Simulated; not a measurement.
# CaBrCl: further runs on a relaxed guess

This session takes a relaxed cell of CaBrCl and sets out to see how the gap depends on the functional and compute the optical spectrum.

Method: DFT PBE, scalar-relativistic, plane waves, PAW, unless a step names another level.

### 1 The system as given

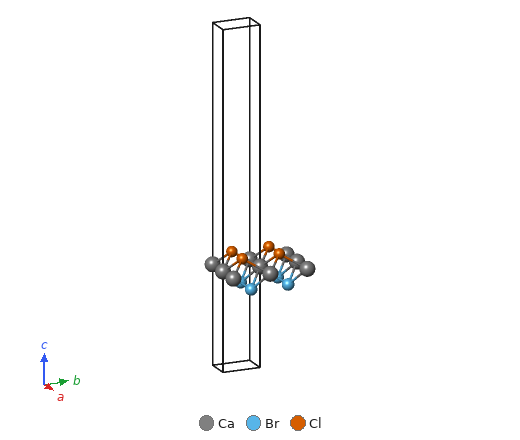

Start, viewed slightly off an axis; calcium grey, bromine blue, chlorine orange. 2×2×1 cells are drawn. Atoms on the faces are drawn again on the opposite ones.

Structure file:

```cif
data_structure
_symmetry_space_group_name_H-M 'P3m1'
_symmetry_Int_Tables_number 156
_cell_length_a 4.2049
_cell_length_b 4.2049
_cell_length_c 29.2668
_cell_angle_alpha 90.000
_cell_angle_beta 90.000
_cell_angle_gamma 120.000
_cell_volume 448.15
loop_
_atom_site_label
_atom_site_type_symbol
_atom_site_symmetry_multiplicity
_atom_site_Wyckoff_symbol
_atom_site_fract_x
_atom_site_fract_y
_atom_site_fract_z
_atom_site_occupancy
Ca1 Ca 1 a 0.00000 0.00000 0.29450 1
Br1 Br 1 b 0.33333 0.66667 0.23963 1
Cl1 Cl 1 c 0.66667 0.33333 0.34085 1
```

It is the end of an earlier relaxation with the same method, from a generated guess; it needn't be the stable form of this composition. At a tolerance of 0.02 Å it has layer group p3m1 (No. 69); it has 5.10 Å²/atom, an uncorrected energy of -2.25 eV/atom over the elements and, on its mesh, gap 5.21 eV.

It is a sheet, periodic along a and b, with vacuum along c; volumes and pressures of the box carry no meaning, and space groups named for it are those of the box.

### 2 Level of theory: r2SCAN

Contents of input.yaml:

```yaml
crystal:
  lattice:
    - [4.2049383649, 0.0, 0.0]
    - [-2.1024691824, 3.6415834454, 0.0]
    - [0.0, 0.0, 29.26680356]
  atoms:
    - { symbol: Ca, position: [0.0, 0.0, 0.2945032264] }
    - { symbol: Br, position: [0.3333333333, 0.6666666667, 0.2396315967] }
    - { symbol: Cl, position: [0.6666666667, 0.3333333333, 0.3408496941] }
  periodic: [true, true, false]
basis:
  ecutwfc: 500
kpoints:
  mp_grid: { grid: [6, 6, 1] }
  band_path:
    path:
      - [0.0, 0.0, 0.0]
      - [0.5, 0.0, 0.0]
      - [0.33333333, 0.33333333, 0.0]
      - [0.0, 0.0, 0.0]
    npoints: 14
hamiltonian:
  xc: r2scan
scf:
  occupations: { method: gaussian, width: 0.02 }
  n_extra_bands: 7
output:
  forces: true
  stress: true
  eigenvalues: true
  populations: true
  dos: { projected: true, de: 0.02, nscf_kmesh: { grid: [9, 9, 1] } }
  bader: true
  write_density: true
  write_potential: true
  elf: true
  volumetric_format: npy
```

Run with:

```
$ dft run input.yaml --threads 1 --pin off --max-ram 2048MiB --backend cpu --events-out ev --progress --plain --runs-dir out
```

The program printed:

```text
Warning: RAYON_NUM_THREADS=1 ignored (pool sized by the plan → 1); use --threads N
scf.n_extra_bands = 7 over 12 filled bands (N_el = 24.0): the run solves 19 bands
Engine: dft, aarch64-unknown-linux-gnu
Pseudopotentials: kind: paw
Pseudopotential: Ca, paw, valence charge 10, recommended cutoff 500 eV (meta_gga), Ca.paw
Pseudopotential: Br, paw, valence charge 7, recommended cutoff 500 eV (meta_gga), Br.paw
Pseudopotential: Cl, paw, valence charge 7, recommended cutoff 500 eV (meta_gga), Cl.paw
Functional definition: r2SCAN
  parameter k0 = 0.174
  parameter k1 = 0.065
  parameter a1 = 4.9479
  exchange = r2scan_x(k0 = k0, k1 = k1, a1 = a1)
  correlation = r2scan_c
Crystal: 3 atoms, lattice volume = 448.152 Å³
Basis set: ecut = 500 eV, 11465 PW (Γ), exchange–correlation on 128×128×864 points (64 copies of the dense FFT grid, shifted against one another)
Bands: 19, of which v1, the nominal top of the filled ones, is band 12 counted from 1 (11 counted from 0)
Symmetry: 6 space group operations
Space group: P3m1 (ITA 156), of the structure as read, at distance tolerance 7.7e-5 Å
k-points: 7 of 36 (time reversal used)
Non-local potential: Ca, projectors of the file, l = 0: 3, l = 1: 2, l = 2: 2
Non-local potential: Br, projectors of the file, l = 0: 2, l = 1: 2, l = 2: 2
Non-local potential: Cl, projectors of the file, l = 0: 2, l = 1: 2, l = 2: 2
PAW form: soft (Blöchl's): semilocal exchange-correlation on the pseudo side does not see the compensation charge
PAW frozen core: Ca, regenerated for the run's functional (the file was generated under x = pbe(κ = 0.804, μ = 0.2195149727645171), c = pbe(β = 0.06672455060314922))
PAW frozen core: Br, regenerated for the run's functional (the file was generated under x = pbe(κ = 0.804, μ = 0.2195149727645171), c = pbe(β = 0.06672455060314922))
PAW frozen core: Cl, regenerated for the run's functional (the file was generated under x = pbe(κ = 0.804, μ = 0.2195149727645171), c = pbe(β = 0.06672455060314922))
PAW one-centre angular grid: Ca, 302 points (default); XC on 160 Gauss nodes
PAW one-centre angular grid: Br, 302 points (default); XC on 160 Gauss nodes
PAW one-centre angular grid: Cl, 302 points (default); XC on 160 Gauss nodes
Initial density: superposition of atomic densities (neutral atoms: chi_scale 0, normalization atom), corrected by the library's trained network
Initial wavefunctions: pseudopotential atomic-orbital guess
Functional: x = r2scan, c = r2scan; τ floored in thin density (d = 2e-4 eV/Å³)
SCF iter   1: F=—  HF=-5705.505486 eV  |F-HF|=—  |Δ(HF+E_count)|=         —  Δρ=2.05e-3  dr2=3.32e-2  dr2_τ=8.81e-3  ethr=1.77e-3  ⟨swp⟩=20.4  Hψ=1741  notcnv=0
preconditioner: auto → none  [insulator: Δε(μ)=5.970 eV  Ē_g=11.882 eV  σ=0.020 eV  W_gap=1.00  n_scr=14 (ndim 8)  ℏωp=7.0 eV  f_vac=0.772  D(μ)=0.00/eV (n_scr^D=0)  ε∞_Penn≈1.3]
SCF iter   2: F=—  HF=-5705.550163 eV  |F-HF|=—  |Δ(HF+E_count)|=   4.47e-2  Δρ=1.04e-3  dr2=1.19e-2  dr2_τ=6.65e-4  ethr=1.38e-4  ⟨swp⟩=4.1  Hψ=381  notcnv=0  defer=12
SCF iter   3: F=—  HF=-5705.547415 eV  |F-HF|=—  |Δ(HF+E_count)|=   2.75e-3  Δρ=5.18e-4  dr2=6.42e-4  dr2_τ=3.87e-5  ethr=4.96e-5  ⟨swp⟩=3.1  Hψ=240  notcnv=0  defer=12
SCF iter   4: F=—  HF=-5705.547648 eV  |F-HF|=—  |Δ(HF+E_count)|=   2.33e-4  Δρ=2.09e-4  dr2=1.65e-4  dr2_τ=1.84e-5  ethr=2.68e-6  ⟨swp⟩=2.9  Hψ=239  notcnv=0  defer=12
SCF iter   5: F=—  HF=-5705.547698 eV  |F-HF|=—  |Δ(HF+E_count)|=   5.00e-5  Δρ=7.33e-5  dr2=1.83e-5  dr2_τ=1.84e-6  ethr=6.87e-7  ⟨swp⟩=2.7  Hψ=226  notcnv=0  defer=12
SCF iter   6: F=—  HF=-5705.547869 eV  |F-HF|=—  |Δ(HF+E_count)|=   1.71e-4  Δρ=1.38e-5  dr2=7.92e-7  dr2_τ=1.20e-7  ethr=7.63e-8  ⟨swp⟩=2.9  Hψ=267  notcnv=0  defer=12
SCF iter   7: F=-5705.547869 eV  HF=-5705.547869 eV  |F-HF|=6.60e-10  |Δ(HF+E_count)|=   1.61e-7  Δρ=4.17e-6  dr2=8.26e-8  dr2_τ=7.47e-9  ethr=4.17e-10  ⟨swp⟩=24.1  Hψ=1368  notcnv=0
SCF 1 converged in 7 iterations: F = -5705.547869 eV  dr2 = 8.26e-8
NSCF: frozen V_eff on 43 k-points
NSCF: frozen V_eff on 12 k-points
WARN: The output density's exchange-correlation potential varies sharply where the density is thin. Do not read a vacuum level from v_tot or v_xc, or from such a field of the output density. On a cell that repeats whose density bears no net charge and no dipole along the vacuum's axis use v_es (v_loc + v_h of the components); under efield.dipole_correction with no amplitude use v_es + v_field, which holds any external_charges[].barrier, or the levels of the report's work_function block, which leave it out; under a non-zero efield.amplitude the vacuum is tilted and has no level; on a cell that repeats and bears such a dipole with no correction it is tilted too, and efield.dipole_correction with no amplitude gives each side of its ramp a level where efield: is served; in a cell that repeats whose density bears a net charge (total_charge, or a fill off its count) it is curved and has none; of a slab under crystal.periodic whose density bears no net charge use v_es, which has a level on each side, short of where the two are joined; of another it falls or rises all the way out and has none; of a slab beside external_charges read slab_vacuum_level instead, which it has where they leave it neutral. The grid or the basis barely resolves most such structure, and the values can differ between equally converged runs; as a rule a tighter scf.convergence.dr2_threshold does not remove it. Where the density itself ripples (under the LDA too) a higher basis.ecutwfc lessens it. The files hold the spikes' plane waves up to the density's cutoff. Files: v_tot_of_output_density and the like, and their columns of v_z.tsv (output.write_potential); v_xc_of_output_density and the like, and their columns of v_comp_z.tsv (output.write_potential_components). Measured: with its Gaussian average of σ = 0.25 Å subtracted twice, the exchange-correlation potential is over 0.1 eV at 78 of the grid points where the equally averaged density (valence and model cores) is under 1e-3 e/Å³, and 0.156 eV at the most among them, at an averaged density of 9.0e-4 e/Å³. The input density's (outcome.potential() and, of a run that writes arrays, v_tot and v_xc) is over 0.1 eV, so measured, at 58 points of its own thin density, 0.149 eV at the most. See output.write_potential in the manual, Limitations
SCF converged after 7 iterations
Free energy (F): -5705.547869 eV
Harris-Foulkes:  -5705.547869 eV  (|F-HF|=6.60e-10)
Internal energy: -5705.547869 eV  (E = F + TS)
E sigma→0 (E₀):  -5705.547869 eV
Fermi energy:    -5.142162 eV
--- Per-component energies (eV) ---
  E_band       = -459.753650
  E_kinetic    = 572.617333
  E_local      = -21260.301953  (includes V_loc(G=0)·N_el)
  E_nonlocal   = 161.136792
  E_hartree    = 10276.836806
  E_xc         = -492.544301
  E_vxc        = -444.831164  (∫ρ·V_xc dr)
  E_paw        = -3800.430118  (= ΣΔE_a)
  E_vpaw       = -67.120226  (= ΣTr[D̂ρ^β])
  E_aug_tail   = 0.000032  (compensation charges beyond the density's cutoff)
  E_vtau       = 25.089300  (kinetic-family band-sum trace: ∫τ·v_τ [+ j·A + Jᵃ·Aᵃ] dr)
  E_ewald      = 8837.652806
  E_core_change = -0.515266  (= ΣΔE_core)
  E_smearing   = -0.000000  (= −TS)
  E_closure    = 0.000000  (closes the sum)
  Σ components = -5705.547869   (vs F -5705.547869, Δ=0.00e0)
--- Forces (eV/Å), atoms counted from 1 ---
  atom   1  Ca     0.00000000    -0.00000000    -0.02646675
  atom   2  Br    -0.00000000    -0.00000000     0.09197013
  atom   3  Cl     0.00000000    -0.00000000    -0.06558189
  max |Σ_I F_I| component: 7.85e-5 eV/Å
--- 2D stress c σ (N/m, compression-positive) ---
       -0.396345      -0.000000      -0.000000
        0.000000      -0.396345       0.000000
        0.000000       0.000000       0.000000
  P = ½ c Tr σ = -0.3963 N/m
--- Band table (eV; the first three rows and the last of 7) ---
  k-point 0: bands = ["-48.1557", "-28.3315", "-28.2496", "-28.2496", "-21.6871", "-20.8493", "-9.8732", "-9.3484", "-9.3484", "-8.3069", "-8.0289", "-8.0289", "-1.8086 (-1.8086°)", "-1.5599 (-1.5599°)", "-1.5599 (-1.5599°)", "-0.9922 (-0.9923°)", "-0.4963", "-0.1367", "-0.1367"]
  k-point 1: bands = ["-48.1546", "-28.3236", "-28.2756", "-28.2538", "-21.6386", "-20.8305", "-9.7998", "-9.5591", "-9.3495", "-8.4883", "-8.1734", "-8.1351", "-1.8138 (-1.8138°)", "-1.2894 (-1.2894°)", "-1.2212 (-1.2212°)", "-0.8761 (-0.8761°)", "-0.6334 (-0.6334°)", "-0.1226", "0.3202"]
  k-point 2: bands = ["-48.1524", "-28.3305", "-28.3036", "-28.2623", "-21.5564", "-20.7756", "-10.0141", "-9.6287", "-9.3565", "-8.8814", "-8.3255", "-8.2812", "-2.1175", "-0.8811 (-0.8811°)", "-0.7554 (-0.7554°)", "-0.3754 (-0.3754°)", "0.0178 (0.0178°)", "0.1898", "1.0805"]
  k-point 6: bands = ["-48.1507", "-28.3231", "-28.3112", "-28.2943", "-21.5068", "-20.7198", "-9.8804", "-9.8523", "-9.5250", "-8.8077", "-8.7705", "-8.4481", "-1.2948", "-1.2587", "-0.9626", "-0.0390", "0.1569", "2.0481", "2.4273"]
  ° read free of the cell's end (the report's vacuum.weakly_bound_levels)
--- Löwdin populations: 3 sites ---
  site symbol       q [e]
     0     Ca      8.3777
     1     Br      7.6637
     2     Cl      7.7216
  spilling = 0.009873 (of n_electrons = 24.000000)
--- Bader charges: 3 sites ---
  site symbol  charge [e]  shift [e]
     0     Ca      1.5917     0.0001
     1     Br     -0.7763     0.0001
     2     Cl     -0.8155     0.0000
  estimated error of the sums over rays = 4.1e-4 e
```

It took 79 s on 1 thread of Arm Neoverse V2, shared host; peak memory 1.3 GiB.

Per atom:

| atom | Löwdin electrons | Bader charge (e) | Bader volume (Å³) |
| --- | --- | --- | --- |
| Ca1 | 8.38 | +1.59 | 13.8 |
| Br2 | 7.66 | -0.78 | 41.4 |
| Cl3 | 7.72 | -0.82 | 35.8 |

The Löwdin counts miss 0.24 of the 24 electrons, which the atomic orbitals do not span, so they are no charges.

From bands.tsv, the levels nearest the gap at the path's corners, in eV from the valence-band top:

```tsv
point	band 9	band 10	band 11	band 12	band 13	band 14	band 15	band 16
Γ	-1.32	-0.28	0.00	0.00	6.22	6.47	6.47	7.04
M	-1.33	-0.83	-0.40	-0.38	5.77	7.29	7.54	8.17
K	-1.50	-0.78	-0.74	-0.42	6.73	6.77	7.07	7.99
Γ	-1.32	-0.28	0.00	0.00	6.22	6.47	6.47	7.04
```

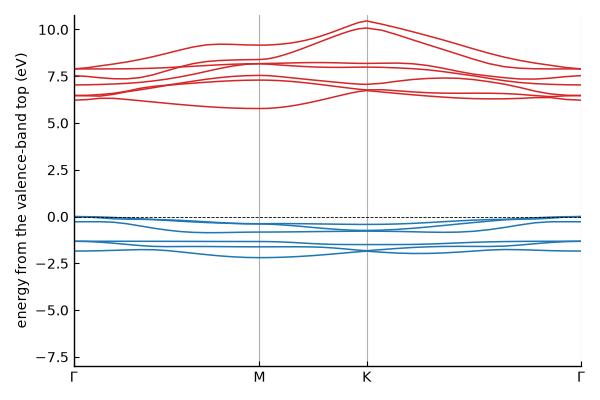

Bands along the path; filled bands blue, empty bands red. Deeper bands lie below the window drawn.

Counts of states by energy window (eV from the valence-band top), total and by projection:

| from | to | total | Br 4p | Cl 3p |
| --- | --- | --- | --- | --- |
| -2 | -1 | 5.17 | 0.83 | 4.08 |
| -1 | 0 | 5.96 | 4.75 | 1.05 |
| 0 | 1 | 0.04 | 0.03 | 0.00 |
| 1 | 2 | 0.00 | 0.00 | 0.00 |
| 2 | 3 | 0.00 | 0.00 | 0.00 |
| 3 | 4 | 0.00 | 0.00 | 0.00 |
| 4 | 5 | 0.00 | 0.00 | 0.00 |
| 5 | 6 | 0.47 | 0.00 | 0.00 |
| 6 | 7 | 3.25 | 0.02 | 0.01 |

The solved bands begin to run out at 7.9 eV, so nothing above is shown.

Below -2 eV lie 13 or so more states.

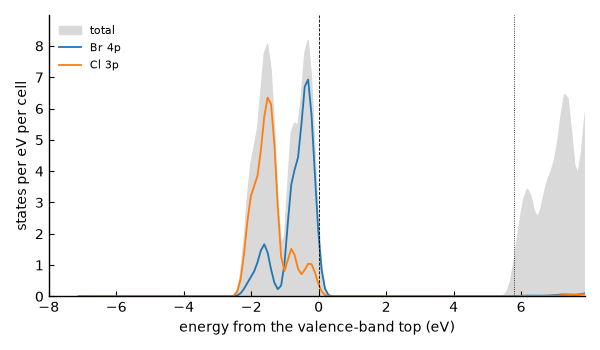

Total and projected density of states, smoothed over about 0.40 eV. The dotted line marks the lowest empty level found on the path.

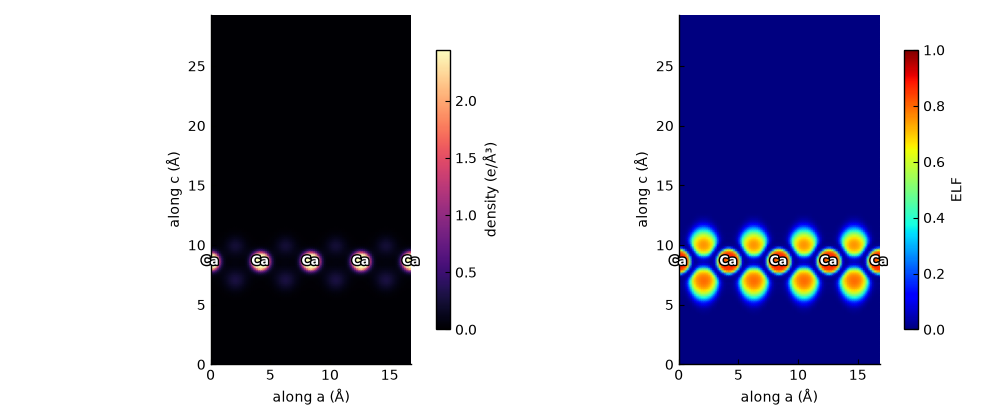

Density (left) and ELF (right) in a lattice plane of the grid's cell (edges 4.20 and 29.27 Å, at 0.000 of the third edge), which holds Ca. Only atoms in the plane are labelled; the density scale stops at 2.44 e/Å³. Both are smooth fields of the valence electrons: close to the nuclei they are not physical.

Maxima of ELF outside the ion cores: 0.90 in the shell around Br, 0.9 Å from Br; 0.90 in the shell around Cl, 0.8 Å from Cl.

[end of part 1 of 2]
